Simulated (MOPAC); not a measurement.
# PM6-D3 run of VClOF2 (SMILES [O]=[V]([F])([F])[Cl])

What is the vertical ionisation energy of VClOF2 at PM6-D3? 

Program for the calculation: MOPAC 23.2.5.

## Step 1: Starting point

VClOF2 has 5 atoms, charge 0, and is taken as a singlet. SMILES: `[O]=[V]([F])([F])[Cl]`. The shape was relaxed beforehand at PM6-D3.

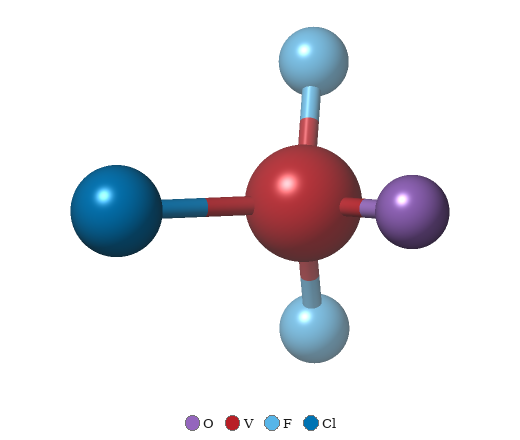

The structure, seen from a chosen angle (oxygen purple, vanadium red, fluorine blue, chlorine blue).

## Step 2: The harmonic vibrations at PM6-D3

The input, input.mop:

```
THERMO(200,600,200) FORCE PM6-D3 AUX(PRECISION=9) THREADS=1
frequencies of ClF2OV
[O]=[V]([F])([F])[Cl]
O      0.980365 +1    -0.715643 +1     1.132778 +1
V      0.016777 +1    -0.100921 +1     0.071530 +1
F     -1.495152 +1     0.269568 +1     0.801854 +1
F     -0.210816 +1    -1.211333 +1    -1.221259 +1
Cl     0.759202 +1     1.724773 +1    -0.795843 +1
```

On the command line:

```bash
$ mopac input.mop
```

input.out:

```text
MOPAC v23.2.5
PM6-D3 CALCULATION RESULTS
[...]
           Empirical Formula: O V F2 Cl  =     5 atoms
      MOLECULAR POINT GROUP   :   Cs
[...]
 DIPOLE           X         Y         Z       TOTAL
 POINT-CHG.     0.198    -0.179     0.319     0.416
 HYBRID         1.380     0.278    -0.490     1.490
 SUM            1.578     0.099    -0.171     1.590
          GRADIENT NORM =   0.04790
[...]
          ZERO POINT ENERGY       4.773 KCAL/MOL
[...]
 FREQUENCY           123.55         V 2 -- Cl5         +31.4% (120.2%)      0.0%
[...]
 FREQUENCY           145.25         V 2 -- F 4         +31.6% (104.9%)      0.1%
[...]
 FREQUENCY           364.79         V 2 -- Cl5         +45.4% ( 99.2%)    100.0%
[...]
 FREQUENCY           572.36         V 2 -- F 4         +43.8% ( 71.8%)     84.3%
[...]
 FREQUENCY           603.99         V 2 -- F 4         +39.7% ( 76.5%)     89.1%
[...]
 FREQUENCY           873.42         O 1 -- V 2         +80.4% ( 99.8%)    100.0%
[...]
   TEMP. (K)   PARTITION FUNCTION   H.O.F.    ENTHALPY  HEAT CAPACITY ENTROPY
                                   KCAL/MOL   CAL/MOLE    CAL/K/MOL  CAL/K/MOL
 298.00  VIB.     0.2243D+02                  2307.6326    13.4650    13.9252
         ROT.     0.2051D+06                   888.2803     2.9808    27.2867
         INT.     0.4601D+07                  3195.9129    16.4458    41.2119
         TRA.     0.1608D+28                  1480.4672     4.9680    40.7270
         TOT.                     -226.666    4676.3801    21.4138    81.9390
 200.00  VIB.     0.5949D+01                  1101.5738    10.9105     9.0514
         ROT.     0.1128D+06                   596.1613     2.9808    26.0981
[...]
           FORCE CONSTANT IN CARTESIAN COORDINATES (Millidynes/A)
    ATOM   CHEMICAL       X               Y               Z
   NUMBER   SYMBOL  FORCE CONSTANT  FORCE CONSTANT  FORCE CONSTANT
      1       O        5.437228        0.315825        0.292709
      2       V        6.913629        4.060011        3.416630
      3       F        0.553054        2.484696        0.154197
      4       F        0.549677        0.793500        1.848770
      5      Cl        0.348504        0.355573        0.931500
[...]
 * JOB ENDED NORMALLY *
[...]
```

Wall time 0.12 s (1 thread of Arm Neoverse V2, shared host).

## Step 3: The doublet cation: the energy at PM6-D3

The input, calc.mop:

```
PM6-D3 DOUBLET 1SCF CHARGE=1 DISP AUX(PRECISION=9) THREADS=1


O 0.980365 1 -0.715643 1 1.132778 1
V 0.016777 1 -0.100921 1 0.071530 1
F -1.495152 1 0.269568 1 0.801854 1
F -0.210816 1 -1.211333 1 -1.221259 1
Cl 0.759202 1 1.724773 1 -0.795843 1
```

On the command line:

```bash
$ mopac calc.mop
```

calc.out:

```text
MOPAC v23.2.5
PM6-D3 CALCULATION RESULTS
[...]
           Empirical Formula: O V F2 Cl  =     5 atoms
      MOLECULAR POINT GROUP   :   Cs
[...]
     SCF FIELD WAS ACHIEVED
[...]
                              SUM =          9.00070 KCAL/MOL = FINAL HEAT OF FORMATION
          TOTAL ENERGY            =      -1587.33959 EV
          ELECTRONIC ENERGY       =      -3618.50619 EV
          CORE-CORE REPULSION     =       2031.16660 EV
          COSMO AREA              =        113.75 SQUARE ANGSTROMS
          COSMO VOLUME            =        102.57 CUBIC ANGSTROMS
          IONIZATION POTENTIAL    =         16.210611 EV
          ALPHA SOMO LUMO (EV)    =        -16.480 -6.169
          BETA  SOMO LUMO (EV)    =        -16.211 -9.510
          NO. OF ALPHA ELECTRONS  =         16
          NO. OF BETA  ELECTRONS  =         15
          MOLECULAR WEIGHT        =        140.3907         POINT GROUP:  Cs
[...]
                             CARTESIAN COORDINATES
   1    O        0.980365000    -0.715643000     1.132778000
   2    V        0.016777000    -0.100921000     0.071530000
   3    F       -1.495152000     0.269568000     0.801854000
   4    F       -0.210816000    -1.211333000    -1.221259000
   5   Cl        0.759202000     1.724773000    -0.795843000
           Empirical Formula: O V F2 Cl  =     5 atoms
      MOLECULAR POINT GROUP   :   Cs
[...]
              NET ATOMIC CHARGES AND DIPOLE CONTRIBUTIONS
  ATOM NO.   TYPE          CHARGE      No. of ELECS.   s-Pop       p-Pop       d-Pop
    1          O           0.112693        5.8873     1.66918     4.21812
    2          V           1.435357        3.5646     0.60611     0.60956     2.34897
    3          F          -0.282892        7.2829     1.91726     5.36563
    4          F          -0.282753        7.2828     1.91724     5.36551
    5         Cl           0.017594        6.9824     1.99754     4.98379     0.00107
 DIPOLE           X         Y         Z       TOTAL
 POINT-CHG.     2.650    -0.571     2.101     3.430
 HYBRID        -0.951    -0.364    -0.336     1.072
 SUM            1.700    -0.934     1.765     2.623
[...]
                    (S**2)  =    0.799695
[...]
 * JOB ENDED NORMALLY *
[...]
```

Run time: 0.04 s. Hardware: 1 thread of Arm Neoverse V2, shared host.

## Step 4: Outcome

Level: PM6-D3.

```
                                          quantity            value
                  run 2, PM6-D3: heat of formation  -226.7 kcal/mol
         run 2, PM6-D3: lowest harmonic wavenumber         124 cm⁻¹
        run 2, PM6-D3: highest harmonic wavenumber         873 cm⁻¹
                  run 2, PM6-D3: zero-point energy      20.0 kJ/mol
                      doublet cation: total energy     -58.33365 Eh
        doublet cation: HOMO energy (over α and β)        -16.21 eV
        doublet cation: LUMO energy (over α and β)         -9.51 eV
                 doublet cation: dispersion energy     -4.19 kJ/mol
                 doublet cation: heat of formation     9.0 kcal/mol
                              doublet cation: ⟨S²⟩            0.800
vertical ionisation energy (to the doublet cation)        10.219 eV
```

Removing an electron at fixed nuclei costs 10.22 eV (986 kJ/mol). All 9 modes (run 2, PM6-D3) are real, so the shape is a minimum at this level.
